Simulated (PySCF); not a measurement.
# C4F3O4PTc: ligand-field states

Aim: compute the ligand-field states of C4F3O4PTc (`[O+]#[C-]->[Tc](<-[C-]#[O+])(<-[C-]#[O+])(<-[C-]#[O+])<-[P](F)(F)F`).

Programs: PySCF 2.14.0, with routines of our own; each step states its level. All values are computed. Atoms count from 0.

## 1. The starting structure

13 atoms, charge 0, states of the metal's open shell are computed; geometry from: GFN2-xTB, shaken.

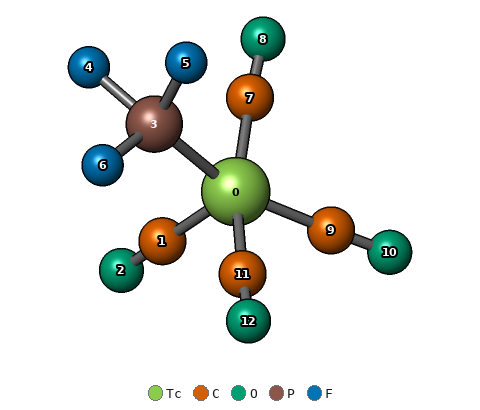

The starting geometry (technetium green, carbon orange, oxygen teal, phosphorus brown, fluorine blue); sticks join atoms by distance alone.

## 2. Geometry optimisation at B3LYP-D3(BJ)/def2-SVP

The job: settings as JSON, then the geometry in Å.

```
{"job": {"xc": "B3LYP", "basis": "def2-SVP", "d3": "d3bj", "grid": 1, "maxiter": 40, "kind": "geom"}, "charge": 0, "metal": "Tc", "open_shell": "d7"}
Tc    -0.503080    -0.010240    -0.028410
C     -0.532840    -0.003860     1.916420
O     -0.605030     0.032550     3.066620
P      1.774940     0.026640    -0.465250
F      2.771770     1.082790     0.157410
F      2.364900     0.233430    -1.955260
F      2.719710    -1.231540    -0.228560
C     -0.532980     1.899950    -0.294780
O     -0.556940     3.038820    -0.564790
C     -2.416760    -0.037630    -0.363150
O     -3.555370    -0.054940    -0.611620
C     -0.507150    -1.937290    -0.275900
O     -0.504250    -3.067560    -0.476190
```

Run with:

```
OMP_NUM_THREADS=1 python lf_run.py task.json out
```

The driver reads the jobs from task.json and runs them one after another.

Log:

```text
step   0  E = -1174.59563065  max force = 0.075444
step   1  E = -1174.60719566  max force = 0.010418
step   2  E = -1174.60834785  max force = 0.003562
step   3  E = -1174.60855549  max force = 0.008276
step   4  E = -1174.60903835  max force = 0.002675
step   5  E = -1174.60913795  max force = 0.000901
step   6  E = -1174.60917016  max force = 0.000494
step   7  E = -1174.60917275  max force = 0.000286
optimisation converged
```

Run time: 8.3 min. Hardware: 1 thread of Arm Neoverse V1, shared host; peak memory 0.94 GiB.

Step by step:

```tsv
step	energy from step 0 (eV)	largest force component (eV/Å)
0	0.0000	3.8795
1	-0.3147	0.5357
2	-0.3461	0.1832
3	-0.3517	0.4256
4	-0.3648	0.1376
5	-0.3676	0.0463
6	-0.3684	0.0254
7	-0.3685	0.0147
```

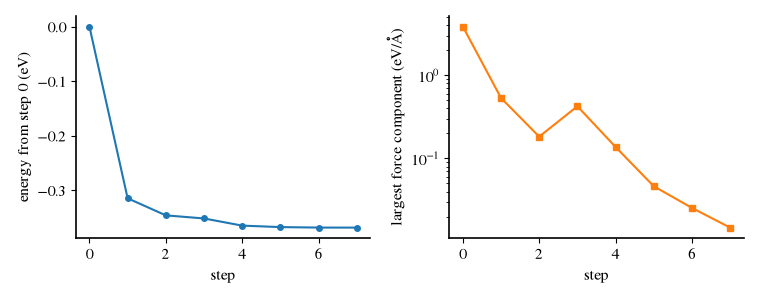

Energy and force, step by step.

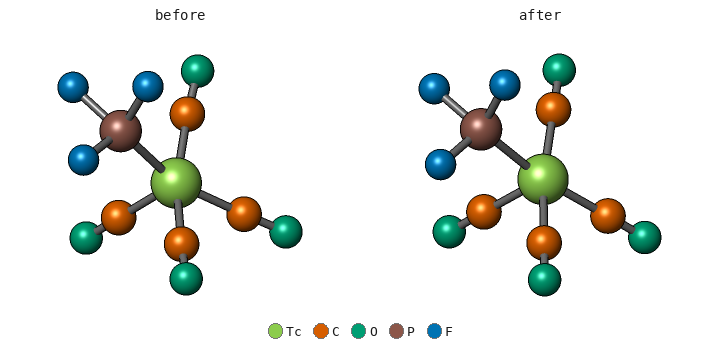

The geometry before (left) and after (right).

Distances of close pairs at the start and the end, largest changes first:

```tsv
bond	before (Å)	after (Å)	change (Å)
Tc0–C7	1.929	2.001	+0.072
Tc0–C11	1.943	2.002	+0.059
Tc0–C9	1.943	1.990	+0.047
C7–O8	1.171	1.145	-0.025
P3–F5	1.616	1.594	-0.022
Tc0–C1	1.945	1.924	-0.021
C9–O10	1.166	1.145	-0.020
P3–F4	1.580	1.591	+0.011
```

The end geometry stands in the next job.

```tsv
at the end point	value
point group (found at 0.08 Å tolerance)	C1
rotational constants (GHz, main isotopes)	0.705, 0.472, 0.393
dipole moment (D)	0.53
⟨S²⟩	0.753
```

## 3. Ligand-field states: state-averaged CASSCF

The job: settings as JSON, then the geometry in Å.

```
{"job": {"kind": "lf", "basis": {"metal": "x2c-TZVPall", "ligand": "x2c-SVPall"}, "nevpt": true, "tol": 5}, "charge": 0, "metal": "Tc", "open_shell": "d7"}
Tc     0.000000     0.000000     0.000000
C      0.012668     0.001459     1.924268
O     -0.000583    -0.000049     3.072979
P      2.313297    -0.012430    -0.220592
F      3.177691     1.075506     0.555278
F      2.992860     0.171582    -1.650537
F      3.109343    -1.313748     0.231386
C     -0.009186     1.992686    -0.181552
O     -0.021819     3.134559    -0.271123
C     -1.979261    -0.005501    -0.201957
O     -3.120445    -0.009532    -0.297000
C     -0.004018    -1.993413    -0.183147
O     -0.013777    -3.134550    -0.278240
```

With the program's defaults for keys left out, this is: state-averaged CASSCF of the metal d shell, SC-NEVPT2 on the averaged canonical orbitals, state-interaction spin-orbit coupling.

Log:

```text
basis functions 235, electrons 141, active (7e, 5o)
stage 1: DIIS on the effective Fock matrix, level shift 0.30
cycle   1  E = -5370.0622132394  dE = -5.370e+03  max|g| = 1.160e+00
cycle   2  E = -5369.9480983866  dE =  1.141e-01  max|g| = 1.180e+00
cycle   3  E = -5370.8801570497  dE = -9.321e-01  max|g| = 1.347e+00
cycle   4  E = -5373.0167508600  dE = -2.137e+00  max|g| = 4.051e-01
cycle   5  E = -5373.1805495846  dE = -1.638e-01  max|g| = 8.224e-02
cycle   6  E = -5373.2491741213  dE = -6.862e-02  max|g| = 7.089e-02
cycle   7  E = -5373.3567889228  dE = -1.076e-01  max|g| = 1.534e-01
cycle   8  E = -5373.4147477564  dE = -5.796e-02  max|g| = 9.753e-02
cycle   9  E = -5373.4435968515  dE = -2.885e-02  max|g| = 4.209e-02
cycle  10  E = -5373.4547854300  dE = -1.119e-02  max|g| = 2.905e-02
cycle  11  E = -5373.4586745249  dE = -3.889e-03  max|g| = 1.806e-02
...
cycle  32  E = -5373.4714870673  dE = -6.103e-06  max|g| = 5.980e-04
cycle  33  E = -5373.4714907818  dE = -3.715e-06  max|g| = 4.902e-04
cycle  34  E = -5373.4714937693  dE = -2.988e-06  max|g| = 3.181e-04
cycle  35  E = -5373.4714956488  dE = -1.879e-06  max|g| = 1.962e-04
cycle  36  E = -5373.4714965102  dE = -8.614e-07  max|g| = 1.543e-04
cycle  37  E = -5373.4714968737  dE = -3.635e-07  max|g| = 1.219e-04
cycle  38  E = -5373.4714970492  dE = -1.755e-07  max|g| = 7.293e-05
cycle  39  E = -5373.4714971330  dE = -8.385e-08  max|g| = 3.527e-05
cycle  40  E = -5373.4714971633  dE = -3.027e-08  max|g| = 2.725e-05
cycle  41  E = -5373.4714971714  dE = -8.060e-09  max|g| = 1.408e-05
cycle  42  E = -5373.4714971733  dE = -1.983e-09  max|g| = 9.667e-06
converged average energy = -5373.4714971733

 mult deg   label        CASSCF/cm-1   NEVPT2/cm-1
   2   1   2G                  0.0           0.0
   2   1   2H              19419.4       24330.5
   2   1   2H              19982.6       24905.5
   2   1   2D              25596.4       28917.7
   2   1   2G              34325.1       30100.3
   4   1   4F              39039.2       48260.1
   4   1   4F              39230.7       48443.7
   4   1   4F              42164.7       50070.3
   2   1   2G              47584.0       52244.2
   2   1   2P              47121.9       53044.3
   2   1   2H              48801.7       53306.2
   2   1   2H              49161.0       53545.7
   2   1   2H              48222.8       53580.9
   2   1   2H              49714.6       53670.1
   4   1   4F              59637.5       70540.3
   4   1   4P              62223.4       73600.2
   4   1   4P              61866.4       73680.2
   2   1   2G              67562.9       76390.4
   2   1   2H              68681.1       77058.2
   2   1   2H              69269.3       77735.6
   2   1   2G              69564.5       77838.5
   2   1   2H              69170.9       78124.0
   2   1   2F              70591.7       79740.1
   2   1   2F              72406.7       80339.3
   2   1   2F              70856.4       80500.0
   2   1   2H              84761.3       85680.7
   2   1   2F              86423.6       86245.4
   2   1   2F              87435.9       86592.9
   2   1   2D              81378.1       87012.0
   4   1   4F              89887.7      102349.3
   4   1   4P              91537.6      103043.4
   4   1   4F              90845.0      103491.1
   2   1   2D              97151.3      106934.2
   2   1   2D              98029.2      108270.4
   2   1   2H              99779.3      108292.7
   2   1   2H             102069.5      108299.7
   2   1   2G              99929.2      109402.8
   2   1   2F             101137.5      109470.8
   2   1   2H             101096.0      109705.6
   2   1   2F             102615.3      109989.9
   2   1   2D             110707.5      116218.6
   4   1   4F             110607.7      124833.4
   2   1   2G             120246.6      132237.4
   2   1   2G             120734.0      132297.9
   2   1   2H             121021.6      132505.2
   2   1   2G             120825.7      132681.0
   2   1   2H             121505.5      133423.1
   2   1   2D             128976.6      136480.3
   2   1   2D             128658.7      136827.1
   2   1   2D             128739.0      137319.3

spin-orbit levels / cm-1
      0.00  x2  2G 1.00
  24198.77  x2  2H 0.84 2H 0.15
  25031.73  x2  2H 0.84 2H 0.15
  28958.84  x2  2D 0.99
  30103.12  x2  2G 1.00
  48025.12  x2  4F 0.63 4F 0.35
  48183.10  x2  4F 0.82 4F 0.16
  48446.69  x2  4F 0.81 4F 0.16
  48667.94  x2  4F 0.64 4F 0.36
  50093.70  x2  4F 0.97
  50141.10  x2  4F 0.96
  52164.03  x2  2G 0.89 2P 0.05 2H 0.03
  52975.09  x2  2P 0.67 2H 0.17 2G 0.08
  53353.15  x2  2H 0.57 2P 0.20 2H 0.12
  53555.62  x2  2H 0.54 2H 0.17 2H 0.12
  53647.55  x2  2H 0.64 2H 0.23 2H 0.05
  53863.40  x2  2H 0.70 2H 0.14 2H 0.11
  70518.40  x2  4F 0.99
  70548.79  x2  4F 0.99
  73394.05  x2  4P 0.58 4P 0.42
  73571.08  x2  4P 0.72 4P 0.27
  73756.58  x2  4P 0.72 4P 0.27
  73902.56  x2  4P 0.57 4P 0.42
  76364.89  x2  2G 0.96
  77065.76  x2  2H 0.94 2H 0.03
  77641.85  x2  2H 0.65 2G 0.22 2H 0.10
  77868.13  x2  2G 0.63 2H 0.19 2H 0.16
  78330.76  x2  2H 0.69 2H 0.15 2G 0.13
  79787.87  x2  2F 0.98
  80392.22  x2  2F 0.99
```

It took 76 s on 1 thread of Arm Neoverse V1, shared host; peak memory 0.78 GiB.

Warnings kept with the result: an active orbital is not mainly the metal shell.

An active orbital is only 41 % metal, under the run's own bar for a metal shell, so levels, ζ, ground spin and magnetism of this run may not be those of the metal's shell and are not read here.

## 4. Results

| quantity | value |
| --- | --- |
| point group | C1 |
| rotational constants (main isotopes) | 0.71, 0.47, 0.39 GHz |

**Reading.** The optimisation took 7 steps and gained 0.368 eV; among the close pairs (by a distance rule), Tc0–C7 changed most, from 1.929 to 2.001 Å. Step 3 is set aside: its active space failed the test for the metal's shell.
